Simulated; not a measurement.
# Hg⁺ in [Xe] 4f14 5d8 6s1 5f2: an all-electron calculation

What are the levels of the mercury ion Hg+, how large are its shells, and how does its energy divide?

Program: a radial shooting solver on a logarithmic mesh, Libxc functionals. Level of theory: scalar-relativistic Kohn-Sham, BP86, spin-polarised, spherical densities, finite nucleus; open shells are filled with parallel spins first. These are calculated values, not measurements, unless marked.

### Step 1. The system

```
element            : mercury (Z = 80)
charge             : +1
electrons          : 79
configuration      : [Xe] 4f14 5d8 6s1 5f2
nuclear rms radius : 5.4648 fm
```

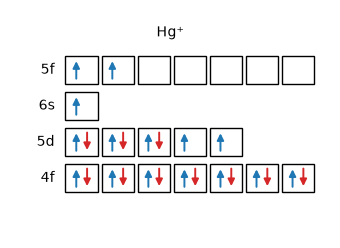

The shells outside the core, filled by Hund's rule for the drawing.

In the logs a row gives level, spin channel, occupation and eigenvalue; Etot, Ekin, Encl (electron-nucleus), Eh (Hartree) and Exc are energies, all in hartree; err is the last residual, it the number of iterations.

### Step 2. Self-consistent calculation

The run's settings:

```text
Z 80
configuration [Xe] 4f14 5d8 6s1 5f2 6p0 7s0 6d0 6f0
relativity scalar-relativistic
functional b88,p86
spin polarised
nucleus finite rms 5.4648 fm
c 137.035999084
```

Command:

```console
> python run_ks.py task.json out
```

This one command runs every case of the session in turn.

Output:

```text
1s      1   1.0000       -3056.58109444
2s      1   1.0000        -542.61982772
2p      1   3.0000        -468.23852323
3s      1   1.0000        -129.56157821
3p      1   3.0000        -108.05787657
3d      1   5.0000         -85.38116688
4s      1   1.0000         -29.29261827
4p      1   3.0000         -22.23866466
4d      1   5.0000         -13.85494137
4f      1   7.0000          -4.56267177
5s      1   1.0000          -5.37430660
5p      1   3.0000          -3.46368711
5d      1   5.0000          -1.30808386
6s      1   1.0000          -0.96374744
5f      1   2.0000          -0.12350883
6p      1   0.0000          -0.59008582
7s      1   0.0000          -0.28671638
6d      1   0.0000          -0.24318618
6f      1   0.0000          -0.04992827
1s      2   1.0000       -3056.58004559
2s      2   1.0000        -542.61284553
2p      2   3.0000        -468.23269996
3s      2   1.0000        -129.55833920
3p      2   3.0000        -108.05435451
3d      2   5.0000         -85.37580431
4s      2   1.0000         -29.28515761
4p      2   3.0000         -22.23150398
4d      2   5.0000         -13.84664668
4f      2   7.0000          -4.55172844
5s      2   1.0000          -5.33098764
5p      2   3.0000          -3.41029598
5d      2   3.0000          -1.23990698
6s      2   0.0000          -0.89015471
5f      2   0.0000          -0.09061539
6p      2   0.0000          -0.52751634
7s      2   0.0000          -0.24914741
6d      2   0.0000          -0.20354022
6f      2   0.0000          -0.04421143
Etot -19618.02834247011
Ekin 22009.125213699994
Encl -48781.63839026437
Eh 7525.9178575003125
Exc -371.433023406044
err 6.123476838959291e-09
it 16
```

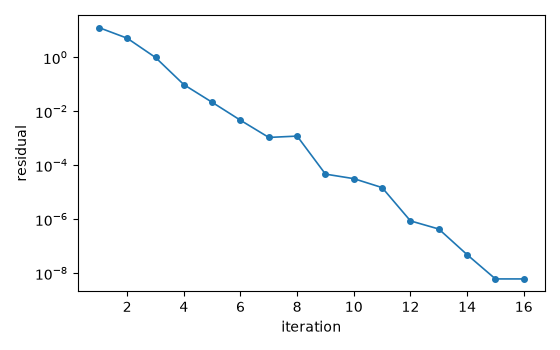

Residual of the self-consistent cycle.

### Step 3. Radial structure

From the orbitals of this run (lengths in bohr):

```csv
level,occupation,energy (eV),<r>,outermost maximum (interpolated),90 % within,nodes
1s up,1,-83174,0.01659,0.0102,0.0304,0
1s down,1,-83174,0.01659,0.0102,0.0304,0
2s up,1,-14765.4,0.06993,0.0592,0.109,1
2s down,1,-14765.2,0.06993,0.0592,0.109,1
2p up,3,-12741.4,0.06328,0.0491,0.103,0
2p down,3,-12741.3,0.06328,0.0491,0.103,0
3s up,1,-3525.6,0.1807,0.167,0.265,2
3s down,1,-3525.5,0.1807,0.167,0.265,2
3p up,3,-2940.4,0.1821,0.166,0.272,1
3p down,3,-2940.3,0.1821,0.166,0.272,1
3d up,5,-2323.3,0.1650,0.135,0.256,0
3d down,5,-2323.2,0.1650,0.135,0.256,0
4s up,1,-797.09,0.3993,0.376,0.572,3
4s down,1,-796.89,0.3993,0.376,0.572,3
4p up,3,-605.14,0.4254,0.396,0.617,2
4p down,3,-604.95,0.4254,0.396,0.616,2
4d up,5,-377.01,0.4489,0.403,0.669,1
4d down,5,-376.79,0.4488,0.403,0.669,1
5s up,1,-146.24,0.8985,0.827,1.28,4
5s down,1,-145.06,0.8964,0.826,1.28,4
4f up,7,-124.16,0.4823,0.366,0.771,0
4f down,7,-123.86,0.4816,0.366,0.770,0
5p up,3,-94.252,1.029,0.926,1.49,3
5p down,3,-92.799,1.026,0.924,1.48,3
5d up,5,-35.595,1.366,1.14,2.06,2
5d down,3,-33.740,1.360,1.13,2.05,2
6s up,1,-26.225,2.212,1.98,3.17,5
6s down,0,-24.222,2.233,1.98,3.22,5
6p up,0,-16.057,2.775,2.43,4.04,4
6p down,0,-14.354,2.840,2.46,4.15,4
7s up,0,-7.802,5.146,4.81,7.24,6
6d up,0,-6.617,4.576,3.98,6.73,3
5f up,2,-3.361,5.794,5.15,8.88,1
```

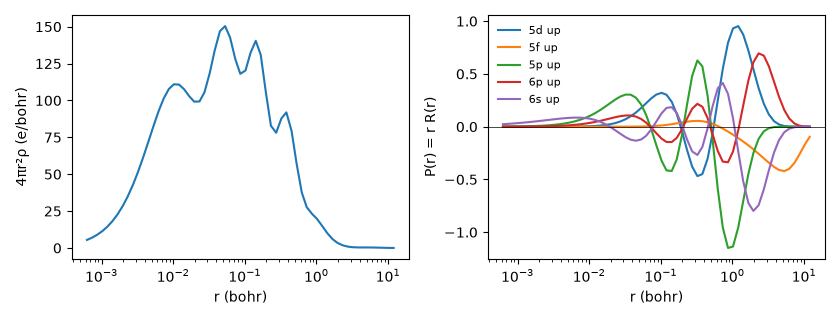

Left: shells in the radial density. Right: radial functions of the outer levels.

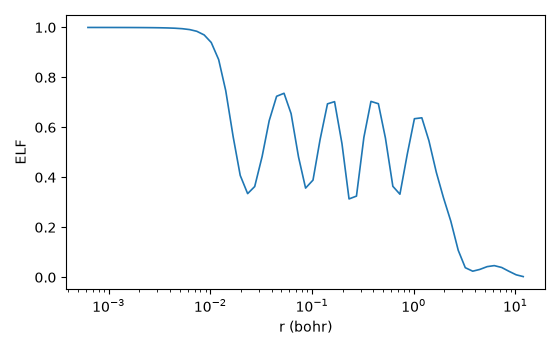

Electron localisation function against radius.

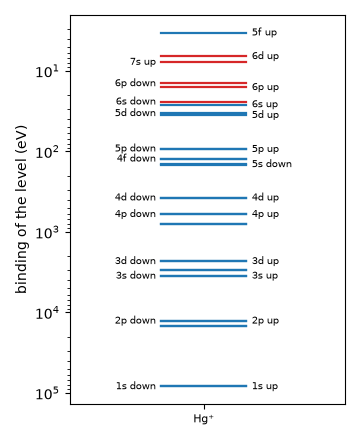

Level scheme on a logarithmic scale; filled levels blue, empty ones red.

Radial Coulomb (F) and exchange (G) integrals, eV:

| integral | shells | value |
| --- | --- | --- |
| F0 | 5f, 5f | 4.233 |
| F2 | 5f, 5f | 2.123 |
| F4 | 5f, 5f | 1.363 |
| F6 | 5f, 5f | 0.991 |
| F0 | 5f, 6s | 5.500 |
| G3 | 5f, 6s | 0.794 |
| F0 | 5f, 5d | 5.644 |
| F2 | 5f, 5d | 0.903 |
| F4 | 5f, 5d | 0.361 |
| G1 | 5f, 5d | 0.500 |

X-ray form factor f at sin θ/λ (1/Å): 0.05: 77.24, 0.15: 71.19, 0.25: 63.90, 0.4: 53.41, 0.6: 42.83, 1: 29.05, 1.5: 19.26.

### Step 4. Results

```
                        quantity                   value
                    total energy     -19618.0283 hartree
exchange-correlation share of it                  1.89 %
                            −T/E                  1.1219
          highest occupied level        5f up, -3.361 eV
    most extended occupied level  5f up, <r> = 5.79 bohr
 radius at density 0.001 e/bohr³               5.32 bohr
    maxima of the radial density                       5
```

6 principal shells are occupied and 5 maxima appear in the radial density; where shells overlap, one shows as a shoulder or not at all. −T/E is 1.122: with relativity the kinetic term as defined here no longer equals −E. This is not the tabulated ground configuration, so its levels and sizes aren't those of the ground state, and no measured value stands beside it.

Timing: the run behind this took 0.36 s of wall time on one thread (processor not recorded).
